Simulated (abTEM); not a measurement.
# SrGa₂ along [100]: contrast against defocus

SrGa₂ (space group P6/mmm, No. 191), with a = 4.382 Å and c = 4.791 Å. Simulated picture (abTEM, multislice) for a parallel beam of 200 keV electrons through 13 Å of crystal, with a spherical aberration of 2.0 µm and a 35 mrad aperture. Underfocus counts as positive. On the right, the intensity at the marked columns in five pictures at separate settings of the focus.

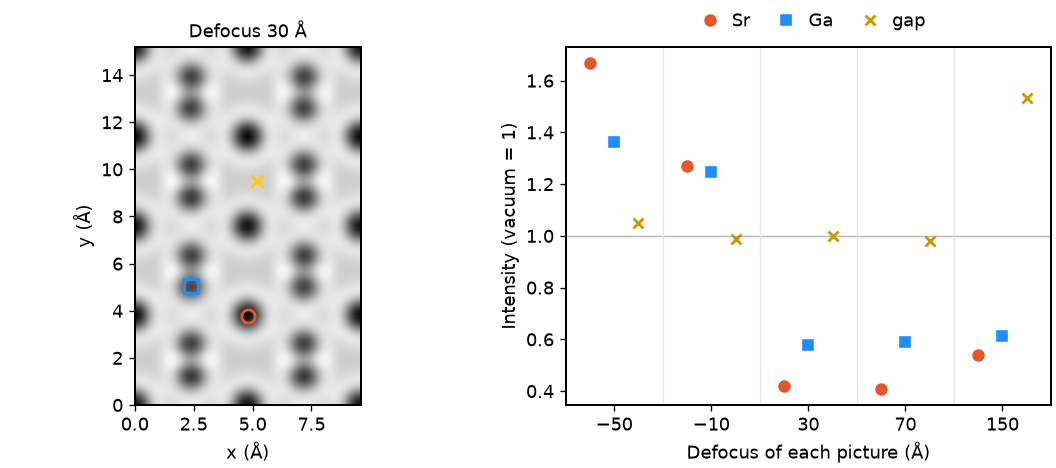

The Sr column is dark at a defocus of 70 Å (0.41 of the vacuum level) and bright at −50 Å (1.67). Whether atoms look dark or bright is a matter of focus, which is why such pictures are read beside a simulation. In the picture shown, the darkest of these places is the Sr column (0.42) and the brightest the gap (1.00). The structure is taken as given: this run doesn't tell whether it is the form that the compound takes at room conditions.

The run (abTEM, HRTEM image, SrGa2) took 7.8 s on 1 thread of Intel Xeon at 2.80GHz (Skylake/Cascade Lake), shared host.
